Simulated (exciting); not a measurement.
# A series of single points on RbPd

System: RbPd (2 atoms in the cell).
Method: Kohn-Sham DFT of a periodic cell, PBE, all-electron LAPW+lo, shipped species files, no spin polarisation (exciting sodium).

The 7 runs differ only in the geometry, by an even scaling of the cell at fixed fractional positions. The structure was built on a prototype by a generator; it need not be a known phase.

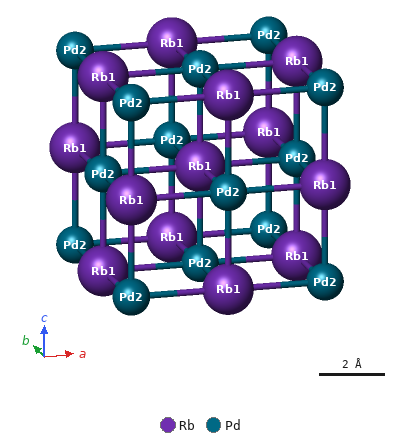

Figure 1. The structure of run 4 (ball-and-stick view of the cell 4 times as large as that of the calculation, set on its symmetry axes, seen slightly off an axis; atoms are numbered from 1 in the order of the input). An atom can appear more than once, as a periodic image.

## Input of run 4
```
<input>
  <title>RbPd</title>
  <structure speciespath="./" tshift="false">
    <crystal scale="1">
      <basevect>0.000000000000 5.886306053665 5.886306053665</basevect>
      <basevect>5.886306053665 0.000000000000 5.886306053665</basevect>
      <basevect>5.886306053665 5.886306053665 0.000000000000</basevect>
    </crystal>
    <species speciesfile="Rb.xml" rmt="2.3">
      <atom coord="0.500000000000 0.500000000000 0.500000000000"/>
    </species>
    <species speciesfile="Pd.xml" rmt="2.3">
      <atom coord="0.000000000000 0.000000000000 0.000000000000"/>
    </species>
  </structure>
  <groundstate do="fromscratch" ngridk="7 7 7" rgkmax="9" gmaxvr="14" lmaxapw="10" lmaxmat="10" lmaxvr="8" xctype="GGA_PBE" stype="Fermi Dirac" swidth="0.00183747" nempty="14" ValenceRelativity="iora*" epsengy="1e-05" epspot="1e-05" maxscl="60" tforce="true" outputlevel="normal"/>
</input>
```

Command:
```bash
OMP_NUM_THREADS=1 exciting_smp
```

Run 3 has the same physical settings and fractional positions; its lattice vectors (Å) are:
```
   0.000000    3.093993    3.093993
   3.093993    0.000000    3.093993
   3.093993    3.093993    0.000000
```

## Results, with one run withheld

```tsv
run	volume per atom (Å³)	free energy per atom, from the lowest run given (meV)
1	28.409	82.40
2	29.014	63.20
3	29.618	?
4	30.223	32.84
5	30.827	19.52
6	31.432	8.92
7	32.036	0.00
```

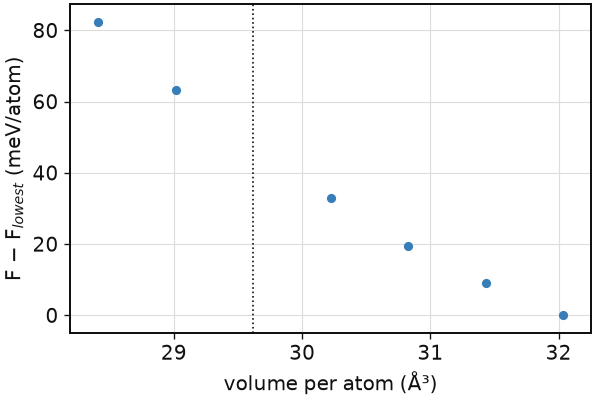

Figure 2. Free energy per atom of the runs given; the dotted line marks run 3.

What should run 3 give?

A cubic polynomial in V^(−2/3) (the Birch–Murnaghan form), fitted to the 6 runs given, misses them by at most 0.46 meV per atom. With x = V^(−2/3) − 0.10294 Å⁻², it reads F = 31.164 + 9744.3 x + 3.9195e+05 x² − 2.3854e+06 x³ (meV per atom). At run 3 it gives 46.91 meV per atom, and the run itself gives 46.61. The fit has no minimum inside this range.

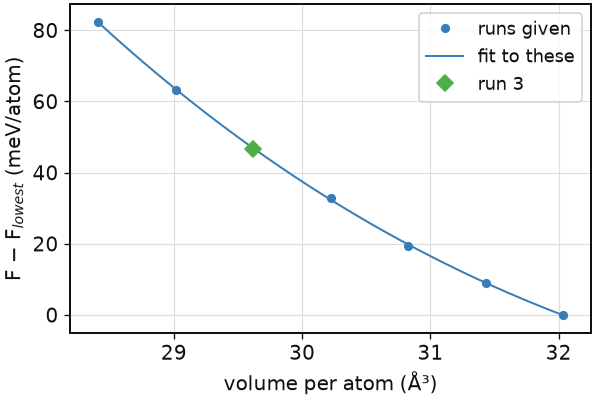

Figure 3. The fit and the withheld run.

## Some lines of the output (run 3)
```
[...]
 DOS at Fermi energy (states/Ha/cell)       :        31.97471625
 Absolute change in total energy   (target) :  0.876187E-04  ( 0.100000E-04)
 Total energy                               :     -8028.47912614
 Fermi energy                               :         0.16713733
 DOS at Fermi energy (states/Ha/cell)       :        31.97465633
 Absolute change in total energy   (target) :  0.522020E-04  ( 0.100000E-04)
 Total energy                               :     -8028.47912681
 Fermi energy                               :         0.16713734
 DOS at Fermi energy (states/Ha/cell)       :        31.97465802
 Absolute change in total energy   (target) :  0.677495E-06  ( 0.100000E-04)
 Total energy                               :     -8028.47912624
 Absolute change in total energy   (target) :  0.570792E-06  ( 0.100000E-04)
 Total energy                               :     -8028.47912647
 DOS at Fermi energy (states/Ha/cell)       :        31.97465911
```

Wall times with 2 atoms in the input: PBE equation of state (6 runs), 91 s to 5.4 min each; PBE single point, 3.6 min. They ran on one thread of Arm Neoverse V1. This isn't a like-for-like benchmark. The hosts were shared with other jobs, which can slow a run.
